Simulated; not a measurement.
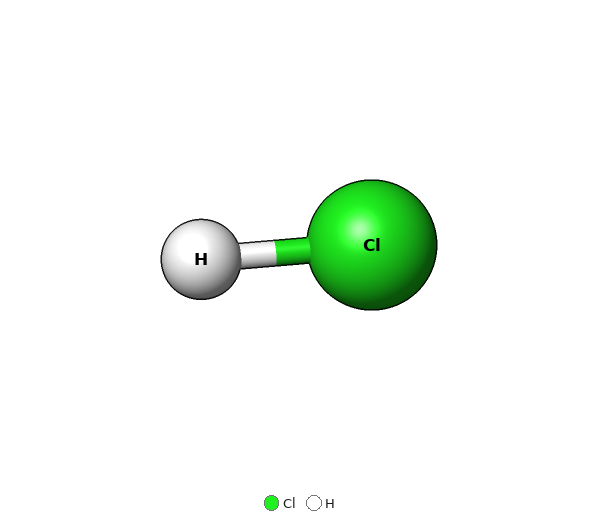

The geometry was computed by an optimisation with PBE0-D4/def2-TZVP. Method: RHF-CCSD(T), frozen core/def2-QZVPP.

### Give the T1 diagnostic at this level.

0.006.

Run time: the CCSD(T)/def2-QZVPP run behind this (2 atoms in its input) took 0.4 s of wall time on 8 threads of Arm Neoverse V2. The host was shared, and the program was a development build.
